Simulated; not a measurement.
# GeH4 (germane): B2PLYP/def2-TZVP

What is the electronic atomisation energy of GeH4 (germane) at B2PLYP/def2-TZVP? 

The calculation is run with an electronic-structure code.

37 further runs of the same task are left out: 37 set aside as unsound or not needed.

## 1. The structure to begin with

The species is GeH4 (5 atoms), meant as a singlet with charge 0. SMILES: `[GeH4]`. The shape is that of a PBE0-D4/def2-TZVP optimisation.

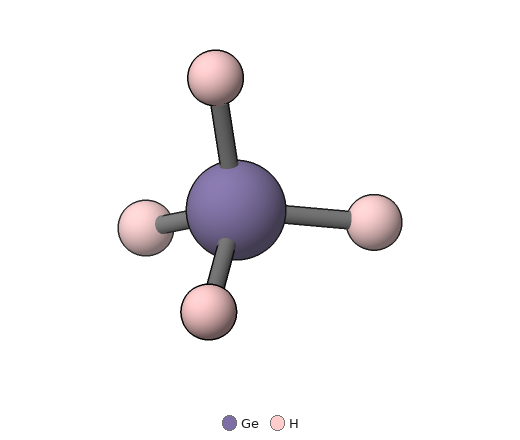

The structure, seen from a chosen angle (germanium purple, hydrogen pink).

## 2. The energy at B2PLYP/def2-TZVP

Input file input.yaml:

```yaml
crystal:
  periodic: [false, false, false]
  atoms:
    - {symbol: Ge, position_ang: [0.000100, 0.000100, -0.000000]}
    - {symbol: H, position_ang: [1.148100, -0.756300, 0.680600]}
    - {symbol: H, position_ang: [-1.238800, -0.030000, 0.904200]}
    - {symbol: H, position_ang: [-0.329200, -0.669100, -1.340600]}
    - {symbol: H, position_ang: [0.419800, 1.455400, -0.244100]}
basis:
  gaussian:
    orbitals: def2-TZVP
hamiltonian:
  xc: {name: B2PLYP}
correlation:
  frozen_orbitals: {Ge: 9, H: 0}
accuracy: high
output: {orbitals: {seedname: orbitals}}
```

Started as:

```bash
dft run input.yaml --threads 1 --pin off --max-ram 3480MiB --events-out events.jsonl --progress --plain --runs-dir runs
```

Standard output:

```text
Warning: RAYON_NUM_THREADS=1 ignored (pool sized by the plan → 1); use --threads N
Functional definition: B2PLYP
  name "B2PLYP"
  parameter a = 0.53
  parameter c = 0.27
  exchange = (1 - a)*b88_x + a*exact_x
  correlation = (1 - c)*lyp_c + c*(mp2_os + mp2_ss)
1243 factors; integrals over basis functions are off by at most 4.7e-9 eV
mean field evaluation 1: about -56570.0649 eV, gradient 1.1e1 eV
mean field evaluation 2: about -56570.1411 eV, gradient 1.1e1 eV
mean field evaluation 4: about -56570.2818 eV, gradient 1.1e0 eV
mean field evaluation 8: about -56570.2827 eV, gradient 9.7e-4 eV
mean field evaluation 16: about -56570.2827 eV, gradient 5.8e-9 eV
mean field -56570.28267933 eV, -2078.9195437505 hartree, gradient 5.8e-9 eV, S^2 0.000000; 0 other end points of the search recorded, 0 dependent functions left out
9 core orbitals not correlated: weight in the atoms' cores, before any rotation towards them, 1.000 or more for the frozen orbitals, at most 0.000 for the correlated occupied ones
reference -56570.28270261 eV, -2078.9195446061 hartree; 9, 9 occupied and 54, 54 virtual orbitals, 1243 factors
second order -8.82843173 eV of doubles, -0.00000000 eV of singles
Total energy: -56572.66637918 eV, -2079.0071431043 hartree
```

It took 4.8 s on 1 thread of Arm Neoverse V1, shared host; peak memory 0.16 GiB.

## 3. The Ge atom at the same level

Input file run.yaml:

```yaml
basis:
  gaussian: {orbitals: def2-TZVP}
crystal:
  periodic: [false, false, false]
  atoms:
    - {symbol: Ge, position_ang: [0.000000, 0.000000, 0.000000]}
total_charge: 0
magnetization: {spin_polarized: true, initial_magnetization: 2}
hamiltonian: {xc: {name: B2PLYP}}
correlation: {frozen_orbitals: {Ge: 9}}
accuracy: high
```

Run the same way, it converges to -2076.55041 Eh (log not shown).

## 4. The H atom, same level

Input file molecule.yaml:

```yaml
crystal:
  periodic: [false, false, false]
  atoms:
    - {symbol: H, position_ang: [0.000000, 0.000000, 0.000000]}
basis:
  gaussian: {orbitals: def2-TZVP}
magnetization: {spin_polarized: true, initial_magnetization: 1}
hamiltonian: {xc: {name: B2PLYP}}
correlation: {frozen_orbitals: {H: 0}}
accuracy: high
```

Run the same way, it converges to -0.49861 Eh (log not shown).

## 5. Summary of results

Level: B2PLYP/def2-TZVP, 9 core orbitals frozen.

| quantity | value |
| --- | --- |
| molecule: total energy | -2079.00714 Eh |
| molecule: HOMO energy (SCF part's orbitals) | -10.86 eV |
| molecule: LUMO energy (SCF part's orbitals) | 2.11 eV |
| molecule: HOMO–LUMO gap (SCF part's orbitals) | 12.97 eV |
| Ge atom: total energy | -2076.55041 Eh |
| Ge atom: ⟨S²⟩ | 2.005 |
| H atom: total energy | -0.49861 Eh |
| H atom: ⟨S²⟩ | 0.750 |
| electronic atomisation energy | 12.579 eV |

In words: Taking the molecule apart into free atoms costs 12.58 eV (1214 kJ/mol), before zero-point energy and without spin-orbit coupling.
